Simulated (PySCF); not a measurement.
# CdH2 (SMILES [H][Cd][H]) at 6 levels

We compute a comparison of 6 runs (M06-2X/STO-3G, r2SCAN/STO-3G, UMP2/STO-3G, CCSDT(Q)/STO-3G, QCISD(T)/STO-3G, FCI/STO-3G) of CdH2. Input form: a Python script.

The results are computed with PySCF 2.14.0.

7 further runs of the same task are left out: 1 that didn't finish, 6 set aside as unsound or not needed.

## Step 1: The system as given

CdH2: 3 atoms, total charge 0, spin state singlet. SMILES: `[H][Cd][H]`. One bond was lengthened or shortened from a relaxed shape.

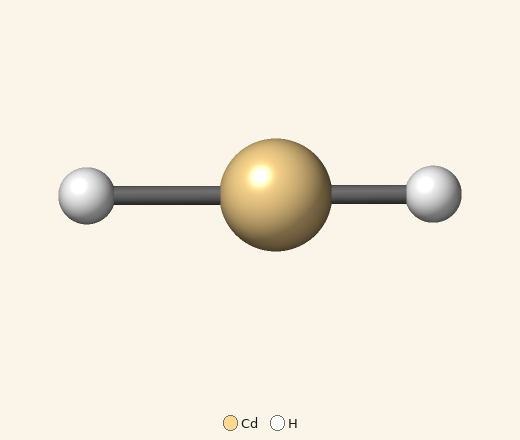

Viewed from a chosen angle; cadmium orange, hydrogen white.

## Step 2: A single-point energy at M06-2X/STO-3G (run 1)

The input, calc.py:

```python
from pyscf import gto, dft

mol = gto.M(
    atom='Cd -0.003126 -0.004096 0.332163; H -0.020836 -0.025776 1.988813; H 0.017190 0.021380 -1.657670',
    max_memory=1860,
    basis='sto-3g',
    verbose=3,
)

ks = dft.RKS(mol, xc='m06-2x')
ks.conv_tol = 1e-10
ks.grids.level = 5
ks.kernel()
if not ks.converged:
    ks = ks.newton().run(ks.mo_coeff, ks.mo_occ)

e_final = ks.e_tot
print(f'total energy: {e_final:.8f} hartree')
```

Command:

```bash
OMP_NUM_THREADS=1 python calc.py
```

Standard output:

```text
converged SCF energy = -5414.81012622224
total energy: -5414.81012622 hartree
```

Run time: 3.3 s. Hardware: 1 thread of Arm Neoverse V2, shared host; peak memory 0.21 GiB.

## Step 3: The energy at r2SCAN/STO-3G (run 2)

The input, job.py:

```python
from pyscf import gto, dft

mol = gto.M(
    atom='''
Cd      -0.003126      -0.004096       0.332163
H       -0.020836      -0.025776       1.988813
H        0.017190       0.021380      -1.657670
''',
    charge=0,
    basis='sto-3g',
    max_memory=1860,
    spin=0,
    verbose=3,
)

myscf = dft.RKS(mol)
myscf.xc = 'r2scan'
myscf.conv_tol = 1e-10
myscf.grids.level = 5
myscf.kernel()
if not myscf.converged:
    myscf = myscf.newton().run(myscf.mo_coeff, myscf.mo_occ)

e_tot = myscf.e_tot
print('E(%s) = %.9f' % ('R2SCAN', e_tot))
```

Command:

```bash
OMP_NUM_THREADS=1 python job.py
```

Standard output:

```text
converged SCF energy = -5414.81734465601
E(R2SCAN) = -5414.817344656
```

Run time: 2.7 s. Hardware: 1 thread of Arm Neoverse V2, shared host; peak memory 0.21 GiB.

Runs 3 to 5 aren't shown in full; the table further down has their settings and results.

## Step 4: A single-point energy at FCI/STO-3G (run 6)

The input, run.py:

```python
from pyscf import gto, scf, mcscf

mol = gto.M(
    atom='Cd -0.003126 -0.004096 0.332163; H -0.020836 -0.025776 1.988813; H 0.017190 0.021380 -1.657670',
    basis='sto-3g',
    max_memory=1860,
    verbose=4,
    charge=0,
)

calc0 = scf.RHF(mol)
calc0.conv_tol = 1e-10
calc0.kernel()
if not calc0.converged:
    calc0 = calc0.newton().run(calc0.mo_coeff, calc0.mo_occ)

cas = mcscf.CASCI(calc0, calc0.mo_coeff.shape[-1] - 14, (mol.nelec[0] - 14, mol.nelec[1] - 14))  # full CI above the frozen core
cas.fix_spin_(ss=0.0)
cas.kernel()
e_tot = cas.e_tot
print('E = %.10f Eh' % e_tot)
```

Command:

```bash
OMP_NUM_THREADS=1 python run.py
```

Standard output:

```text
PySCF version 2.14.0

[... 55 lines left out ...]
converged SCF energy = -5412.68168843017
[... 1 line left out ...]
******** <class 'pyscf.mcscf.casci.CASCI'> ********
CAS (11e+11e, 15o), ncore = 14, nvir = 0
natorb = False
canonicalization = True
sorting_mo_energy = False
******** <class 'pyscf.fci.addons.SpinPenaltyFCISolver'> ********
max. cycles = 200
conv_tol = 1e-08
davidson only = True
linear dependence = 1e-12
level shift = 0.001
max iter space = 12
nroots = 1
pspace_size = 400
spin = None
Density matrix diagonal elements [1.99994311 1.99970775 1.99970775 1.99982829 1.97917875 1.99847218
 1.99847225 1.99891504 1.99891505 1.96682718 1.9373804  0.0147044
 0.01470422 0.07108755 0.02215607]
CASCI converged
CASCI E = -5412.73539334429  E(CI) = -176.188347530618  S^2 = 0.0000000
E = -5412.7353933443 Eh
```

Run time: 62 s. Hardware: 1 thread of Arm Neoverse V2, shared host; peak memory 0.46 GiB.

## Step 5: The series

```
run            level  integration grid  frozen core orbitals   energy (Eh)  dipole moment (D) of the reference  HOMO energy (eV)  LUMO energy (eV)  wall time
  1    M06-2X/STO-3G                 5                     –  -5414.810126                                0.42             -5.60              5.07      3.3 s
  2    r2SCAN/STO-3G                 5                     –  -5414.817345                                0.46             -2.69              3.95      2.7 s
  3      UMP2/STO-3G                 –                    14  -5412.715295                                0.51             -7.16              8.81     0.76 s
  4  CCSDT(Q)/STO-3G                 –                    14  -5412.735385                                0.51             -7.16              8.81      3.6 s
  5  QCISD(T)/STO-3G                 –                    14  -5412.735016                                0.51             -7.16              8.81     0.76 s
  6       FCI/STO-3G                 –                    14  -5412.735393                                0.51             -7.16              8.81       62 s
```

## Step 6: Results

| quantity | value |
| --- | --- |
| run 6: total energy | -5412.73539 Eh |
| run 6: dipole moment (Hartree–Fock density) | 0.51 D |
| run 6: HOMO energy (Hartree–Fock orbitals) | -7.16 eV |
| run 6: LUMO energy (Hartree–Fock orbitals) | 8.81 eV |
| run 6: HOMO–LUMO gap (Hartree–Fock orbitals) | 15.97 eV |
| run 6: correlation energy (14 core orbitals frozen) | -53.7 mEh |

Against full CI in this basis: UMP2 +20.1 mEh; CCSDT(Q) +0.0 mEh; QCISD(T) +0.4 mEh. Totals of different functionals can't be ranked against each other. In runs 1, 2, 3, 4, 5, 6 the basis is minimal, so the values are rough. In runs 1, 2, 3, 4, 5, 6 relativity is left out where basis or elements ask for it. All runs together took 73 s, the longest 62 s.
